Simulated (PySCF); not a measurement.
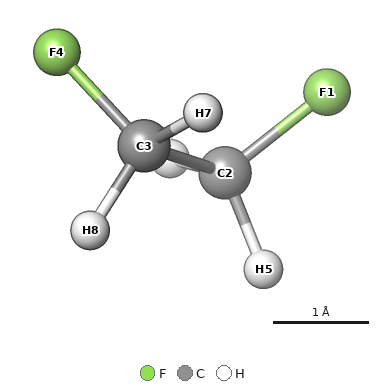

Fig. 1: The input geometry (ball-and-stick view, seen at a tilt; atoms are numbered from 1 in the order of the input). Bond lengths as drawn: C–C 1.52 Å, C–F 1.37 Å and C–H 1.09 Å.

Run report: C2H4F2, excited-state calculation

C2H4F2 (1,2-difluoroethane), computed with TDDFT LDA/def2-SVPD, vertical, gas phase, core orbitals frozen in the response (PySCF 2.14.0).

The run did not end well. The geometry comes from this level: GFN2-xTB.

Input
```
{"job": {"kind": "uv", "xc": "LDA", "basis": "def2-SVPD", "nstates": 12, "ntriplets": 2, "tda": false, "scf": {"max_cycle": 3}}, "charge": 0, "multiplicity": 1}
F      1.175102     1.186044     0.563216
C      0.755518     0.062022    -0.098563
C     -0.735106    -0.165493     0.108145
F     -1.467332     0.533429    -0.815506
H      1.331758    -0.775134     0.306330
H      0.980544     0.208925    -1.159254
H     -1.047299     0.181833     1.097679
H     -0.984128    -1.222213    -0.026611
```

The first line tells a small driver script what to run in PySCF; the rest is the geometry in Å.

Launch command:
```bash
OMP_NUM_THREADS=1 python <driver script> task.json out
```

What the program printed
```
final grid: 67112 points
cycle   1  E = -276.0565466787  dE =  2.436e-01  |g| = 4.789e-01  |ddm| = 3.256e+00
cycle   2  E = -275.9507822138  dE =  1.058e-01  |g| = 9.579e-01  |ddm| = 1.115e+00
cycle   3  E = -276.0968200325  dE = -1.460e-01  |g| = 8.340e-02  |ddm| = 6.609e-01
SCF not converged, last energy = -276.0968200325
```

What the run reported

| quantity | value |
| --- | --- |
| outcome | not converged |
| total energy | −276.096820 hartree |
| HOMO | −7.83 eV |
| LUMO | 0.13 eV |
| dipole moment | 2.37 D |
| hardware | 1 CPU thread, shared host |
| wall time | 1.4 s |
| peak memory | 0.35 GiB |

What went wrong

Some settings of this run were drawn to be unusual or wrong. The run did not converge. At least one of its steps failed, so the values that rest on that step are not results.

Hardware used: one thread of AMD EPYC 7B13. The machine was shared with other jobs.
